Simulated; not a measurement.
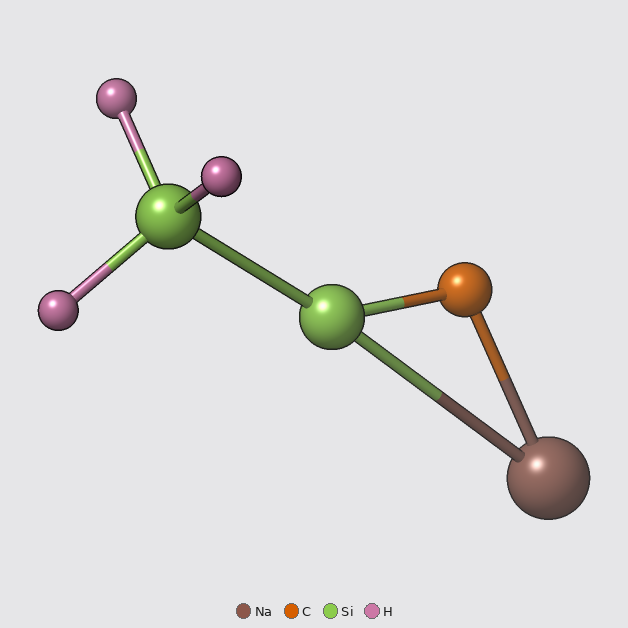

The geometry was computed by an optimisation with PBE0-D4/def2-TZVP. No frequency run is at hand to confirm it as a minimum. Level of theory: RKS PBE0-D4/def2-TZVPP.

What does the calculation give?

The species is CH3NaSi2.
- HOMO energy (Kohn–Sham orbital): −5.26 eV
- LUMO energy (Kohn–Sham orbital): −1.43 eV
- HOMO–LUMO gap: 3.83 eV
- dispersion correction: −14.6 kJ/mol

Cost: the PBE0-D4/def2-TZVPP run behind this (7 atoms in its input) took 3.2 s on 2 threads of Arm Neoverse V1. The host was shared with other jobs. The program was a development build.
